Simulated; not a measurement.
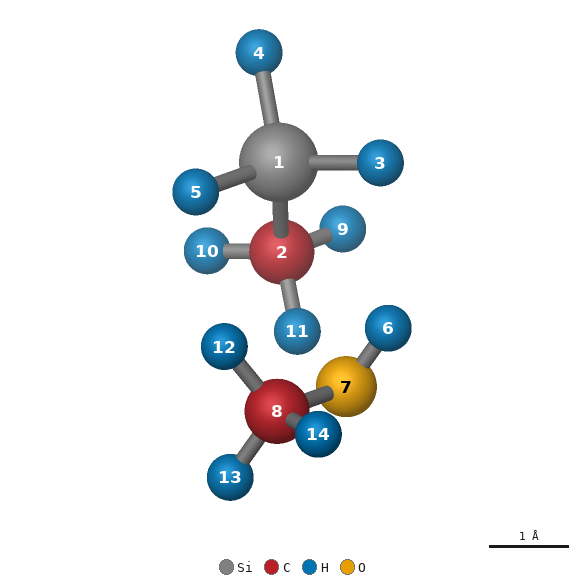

The geometry was computed by an optimisation with PBE0-D4/def2-TZVP.

List the bonds and their lengths.

| bond | length (Å) |
| --- | --- |
| Si1–C2 | 1.866 |
| Si1–H3 | 1.493 |
| Si1–H4 | 1.490 |
| Si1–H5 | 1.488 |
| C2–H9 | 1.092 |
| C2–H10 | 1.092 |
| C2–H11 | 1.091 |
| H6–O7 | 0.960 |
| O7–C8 | 1.410 |
| C8–H12 | 1.096 |
| C8–H13 | 1.090 |
| C8–H14 | 1.096 |

Run time: the PBE0-D4/def2-TZVP run behind this (14 atoms in its input) took 2 min of wall time on 8 threads of Arm Neoverse V2. The host was shared, so the time is rough. The program was a development build.
